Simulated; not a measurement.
**Abstraction of H: C4H10O + Ga(OH)2 → C4H9O + GaH(OH)2**

Species: C4H10O (diethyl ether) `CCOCC`, singlet; Ga(OH)2, doublet; C4H9O `[CH2]COCC`, doublet; GaH(OH)2, singlet. A radical takes H: the energy is the difference in strength between the C–H bond broken and the Ga–H bond made.

Shapes, held fixed at every level: PBE0-D4/def2-TZVP. Flexible molecules stand in one conformer, not always the lowest. Programs: an electronic-structure code. Electronic energies: no zero-point or thermal term.

```csv
level,kind,ΔE (kJ/mol),less CCSD(T)/def2-TZVPP
MP2/def2-TZVPP,perturbation theory,+114.6,+10.9
HF/def2-TZVPP,Hartree–Fock,+84.5,-19.2
PBE-D4/def2-TZVPP,GGA,+114.9,+11.2
r2SCAN-D4/def2-TZVPP,meta-GGA,+99.8,-3.9
wB97M-V/def2-TZVPP,range-separated hybrid,+109.1,+5.4
wB97X-V/def2-TZVPP,range-separated hybrid,+102.1,-1.6
B2PLYP/def2-TZVPP,double hybrid,+109.2,+5.5
CCSD(T)/def2-TZVPP,coupled cluster or CI,+103.7,0.0
```

The highest level, CCSD(T)/def2-TZVPP, gives ΔE = +103.7 kJ/mol; the levels span +84.5 to +114.9. The column of differences is taken from that level and isn't an error. No measured value is set beside it here. Open shells run unrestricted. Relativity is left out for Ga. Outer-core shells of Ga are correlated in most correlated rows, in sets that cover them unevenly.

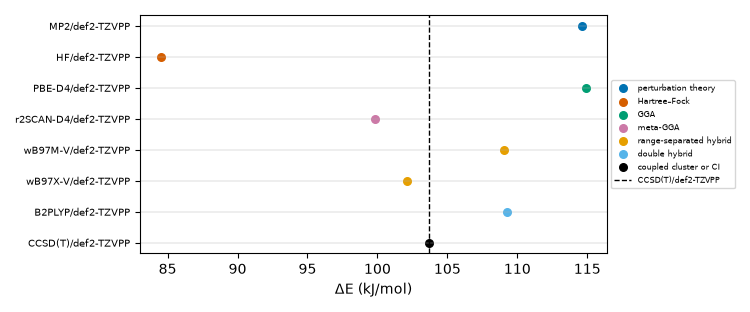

The values of the table, level by level.

Timing: 27 timed runs behind this (inputs of 5 to 15 atoms) needed 1 s to 2.9 min of wall time each (median 7 s), on 2 to 4 threads of various AMD EPYC, Arm Neoverse and Intel Xeon processors (where recorded), plus one NVIDIA H100 GPU for 6 of the runs. Some hosts and some GPUs were shared, and the program was a development build.
